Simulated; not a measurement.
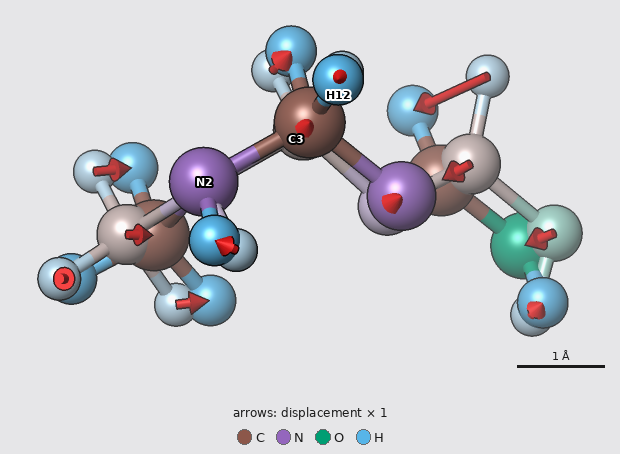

This is a relaxation of C$_{3}$H$_{8}$N$_{2}$O. The starting structure is drawn faded, the final one solid; red arrows show the displacements, at their true length. The two geometries are superimposed by the best rigid fit.

A ball-and-stick model, seen at a tilt.

The run was meant to prepare an end point of a later path (hydrogen shift) calculation, from a guessed geometry; whether the relaxed structure still is that end point isn't judged here.

Computed with RKS LDA/def2-SVP. (no spin polarisation; force threshold 0.02 eV/Å; at most 50 steps)

> Describe the change and its energy.

The atom that moves furthest after the best rigid fit is an H atom (1.19 Å). By element the largest moves are H 1.19 Å, C 0.45 Å, O 0.45 Å, N 0.41 Å. Among the contacts that change: C–H 1.054 → 1.120 Å, C–H 1.176 → 1.123 Å, C–H 1.071 → 1.115 Å, C–N 1.224 → 1.265 Å. Bond angles that change, for instance: N–C–H 110.1° → 115.2°, C–N–H 105.4° → 110.1°, H–C–H 111.4° → 106.8°. Among other motions, groups turn about C–N by about 60°. The energy falls by 53.8 kJ/mol in 18 accepted moves (21 points after the start). The largest force component goes from 3.6 to 0.0069 eV/Å. The line search rejected the trial steps at points 3, 10, 20 of the run, counted from 0.

Timing: the LDA/def2-SVP relaxation behind this (14 atoms in its input) took 27 s of wall time on 2 threads of Intel Xeon Platinum 8488C (Sapphire Rapids), with a peak memory of 0.17 GiB. Launch command: `dft run input.yaml --threads 2 --pin off --max-ram 3072MiB --backend cpu --events-out ev --progress --plain --runs-dir out`. The host was shared, so the time is rough. The program was a development build.
